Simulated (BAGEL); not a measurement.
**C2H4FNO (SMILES C/N=C(/O)F) at HF/3-21G (density fitting with qzvpp-jkfit)**

What is the vertical ionisation energy of C2H4FNO at HF/3-21G (density fitting with qzvpp-jkfit)? 

Program for the calculation: BAGEL 1.2.2.

2 further runs of the same task are left out: 2 set aside as unsound or not needed.

## 1. The structure to begin with

C2H4FNO: 9 atoms, total charge 0, spin state singlet. As SMILES, `C/N=C(/O)F`. The coordinates come from a PBE0-D4/def2-TZVP relaxation. This is one conformer, not always the lowest.

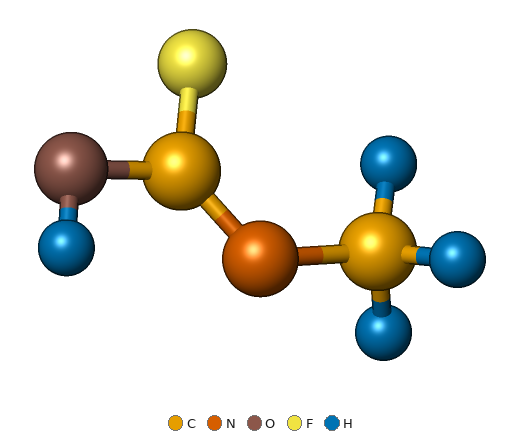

The structure, seen from a chosen angle (carbon amber, nitrogen orange, oxygen brown, fluorine yellow, hydrogen blue).

## 2. The energy at HF/3-21G (density fitting with qzvpp-jkfit)

The input, hf.json:

```json
{ "bagel" : [

{
  "title" : "molecule",
  "basis" : "3-21g",
  "df_basis" : "qzvpp-jkfit",
  "angstrom" : true,
  "geometry" : [
    { "atom" : "C", "xyz" : [    1.128200,    0.409700,    0.602900 ] },
    { "atom" : "N", "xyz" : [    0.237000,   -0.519200,   -0.045400 ] },
    { "atom" : "C", "xyz" : [   -0.887500,   -0.159600,   -0.437800 ] },
    { "atom" : "O", "xyz" : [   -1.775900,   -0.939200,   -1.043000 ] },
    { "atom" : "F", "xyz" : [   -1.406500,    1.057900,   -0.326400 ] },
    { "atom" : "H", "xyz" : [    2.061600,    0.464500,    0.037400 ] },
    { "atom" : "H", "xyz" : [    1.378300,    0.031500,    1.597100 ] },
    { "atom" : "H", "xyz" : [    0.721900,    1.420000,    0.705400 ] },
    { "atom" : "H", "xyz" : [   -1.368600,   -1.811800,   -1.107200 ] }
  ]
},
{ "title" : "hf", "charge" : 0 },
{ "title" : "print", "file" : "orbitals.molden", "orbitals" : true }

]}
```

On the command line:

```
$ BAGEL_NUM_THREADS=1 BAGEL hf.json > hf.out
```

The log of the run:

```text
* using 1 threads per process

  ===============================================================
  ===============================================================

  *** Geometry ***

  { "atom" : "C", "xyz" : [      2.131989,      0.774221,      1.139316 ] },
  { "atom" : "N", "xyz" : [      0.447865,     -0.981146,     -0.085794 ] },
  { "atom" : "C", "xyz" : [     -1.677132,     -0.301600,     -0.827322 ] },
  { "atom" : "O", "xyz" : [     -3.355965,     -1.774831,     -1.970984 ] },
  { "atom" : "F", "xyz" : [     -2.657900,      1.999141,     -0.616807 ] },
  { "atom" : "H", "xyz" : [      3.895859,      0.877778,      0.070676 ] },
  { "atom" : "H", "xyz" : [      2.604610,      0.059526,      3.018082 ] },
  { "atom" : "H", "xyz" : [      1.364193,      2.683411,      1.333013 ] },
  { "atom" : "H", "xyz" : [     -2.586279,     -3.423806,     -2.092305 ] },

  Number of auxiliary basis functions:      453

  Since a DF basis is specified, we compute 2- and 3-index integrals:
    o Being stored without compression. Storage requirement is 0.010 GB

  Number of basis functions:       53
  Number of electrons      :       40

    * METHOD: MOLECULE                             0.24

  *** RHF ***

  === Nuclear Repulsion ===
   181.1654126322

      * DIIS with orbital gradients will be used.

  === RHF iteration (3-21g) ===
      0       -304.92738819          0.02828230           0.04
      1       -305.05447478          0.01625121           0.04
      2       -305.10098605          0.00181262           0.04
      3       -305.10247555          0.00096302           0.04
      4       -305.10272229          0.00027251           0.04
      5       -305.10279422          0.00008074           0.04
      6       -305.10279882          0.00002142           0.04
      7       -305.10279908          0.00000701           0.05
      8       -305.10279911          0.00000209           0.04
      9       -305.10279911          0.00000087           0.05
     10       -305.10279911          0.00000024           0.05
     11       -305.10279911          0.00000012           0.06
     12       -305.10279911          0.00000003           0.05
     13       -305.10279911          0.00000001           0.04
     14       -305.10279911          0.00000001           0.04
    * SCF iteration converged.

    * Permanent dipole moment:
           (   -0.505094,     0.235622,    -0.155440) a.u.

    * METHOD: HF                                   0.80

    * METHOD: PRINT                                0.01

  ===============================================================
```

Run time: 1.3 s. Hardware: 1 thread of Intel Xeon Platinum 8259CL at 2.50GHz (Skylake/Cascade Lake), shared host; peak memory 0.08 GiB.

## 3. The doublet cation

The input, input.json:

```json
{ "bagel": [

{
  "title": "molecule",
  "basis": "3-21g",
  "df_basis": "qzvpp-jkfit",
  "angstrom": true,
  "geometry": [
    { "atom": "C", "xyz": [       1.128200,       0.409700,       0.602900 ] },
    { "atom": "N", "xyz": [       0.237000,      -0.519200,      -0.045400 ] },
    { "atom": "C", "xyz": [      -0.887500,      -0.159600,      -0.437800 ] },
    { "atom": "O", "xyz": [      -1.775900,      -0.939200,      -1.043000 ] },
    { "atom": "F", "xyz": [      -1.406500,       1.057900,      -0.326400 ] },
    { "atom": "H", "xyz": [       2.061600,       0.464500,       0.037400 ] },
    { "atom": "H", "xyz": [       1.378300,       0.031500,       1.597100 ] },
    { "atom": "H", "xyz": [       0.721900,       1.420000,       0.705400 ] },
    { "atom": "H", "xyz": [      -1.368600,      -1.811800,      -1.107200 ] }
  ]
},

{ "title": "uhf", "charge": 1, "nopen": 1 },

{ "title": "print", "file": "orbitals.molden", "orbitals": true }

]}
```

On the command line:

```
$ BAGEL_NUM_THREADS=1 BAGEL input.json > input.out
```

The log of the run:

```text
* using 1 threads per process

  ===============================================================
  ===============================================================

  *** Geometry ***

  { "atom" : "C", "xyz" : [      2.131989,      0.774221,      1.139316 ] },
  { "atom" : "N", "xyz" : [      0.447865,     -0.981146,     -0.085794 ] },
  { "atom" : "C", "xyz" : [     -1.677132,     -0.301600,     -0.827322 ] },
  { "atom" : "O", "xyz" : [     -3.355965,     -1.774831,     -1.970984 ] },
  { "atom" : "F", "xyz" : [     -2.657900,      1.999141,     -0.616807 ] },
  { "atom" : "H", "xyz" : [      3.895859,      0.877778,      0.070676 ] },
  { "atom" : "H", "xyz" : [      2.604610,      0.059526,      3.018082 ] },
  { "atom" : "H", "xyz" : [      1.364193,      2.683411,      1.333013 ] },
  { "atom" : "H", "xyz" : [     -2.586279,     -3.423806,     -2.092305 ] },

  Number of auxiliary basis functions:      453

  Since a DF basis is specified, we compute 2- and 3-index integrals:
    o Being stored without compression. Storage requirement is 0.010 GB

  Number of basis functions:       53
  Number of electrons      :       40

    * METHOD: MOLECULE                             0.22

  *** Open-shell HF ***

  === Nuclear Repulsion ===
   181.1654126322

      * DIIS with orbital gradients will be used.

  === UHF iteration (3-21g) ===
      0       -304.56492854          0.05242184           0.08
      1       -304.69414346          0.03278663           0.08
      2       -304.72746788          0.02113981           0.08
      3       -304.74761370          0.00256495           0.08
      4       -304.74939367          0.00147425           0.08
      5       -304.75025890          0.00067851           0.08
      6       -304.75049155          0.00034223           0.09
      7       -304.75058530          0.00030526           0.08
      8       -304.75065018          0.00020649           0.08
      9       -304.75071518          0.00016428           0.08
     10       -304.75076486          0.00007677           0.08
     11       -304.75077282          0.00004549           0.08
     12       -304.75077625          0.00002114           0.08
     13       -304.75077649          0.00000838           0.08
     14       -304.75077652          0.00000408           0.08
     15       -304.75077653          0.00000187           0.08
     16       -304.75077653          0.00000079           0.08
     17       -304.75077653          0.00000051           0.08
     18       -304.75077653          0.00000023           0.07
     19       -304.75077653          0.00000019           0.08
     20       -304.75077653          0.00000018           0.07
     21       -304.75077653          0.00000018           0.07
     22       -304.75077653          0.00000018           0.07
     23       -304.75077653          0.00000017           0.07
     24       -304.75077653          0.00000016           0.07
     25       -304.75077653          0.00000012           0.08
     26       -304.75077653          0.00000009           0.07
     27       -304.75077653          0.00000005           0.07
     28       -304.75077653          0.00000003           0.07
     29       -304.75077653          0.00000001           0.07
     30       -304.75077653          0.00000000           0.07
    * SCF iteration converged.

    * S^2 (UHF) is 0.7900

    * Permanent dipole moment:
           (   -0.923165,     0.788061,    -0.184332) a.u.

    * METHOD: UHF                                  2.62

    * METHOD: PRINT                                0.01

  ===============================================================
```

Wall time 3.3 s (1 thread of Intel Xeon Platinum 8259CL at 2.50GHz (Skylake/Cascade Lake), shared host); peak memory 0.08 GiB.

## 4. Summary of results

Level: HF/3-21G (density fitting with qzvpp-jkfit).

| quantity | value |
| --- | --- |
| singlet C2H4FNO: total energy | -305.10280 Eh |
| singlet C2H4FNO: dipole moment | 1.47 D |
| singlet C2H4FNO: HOMO energy | -10.89 eV |
| singlet C2H4FNO: LUMO energy | 5.76 eV |
| singlet C2H4FNO: HOMO–LUMO gap | 16.65 eV |
| doublet cation: total energy | -304.75078 Eh |
| doublet cation: ⟨S²⟩ | 0.790 |
| vertical ionisation energy (to the doublet cation) | 9.579 eV |

What this shows: The vertical ionisation energy comes to 9.58 eV (221 kcal/mol). −ε(HOMO) before ionisation, 10.89 eV, is 1.31 eV above this ionisation energy.
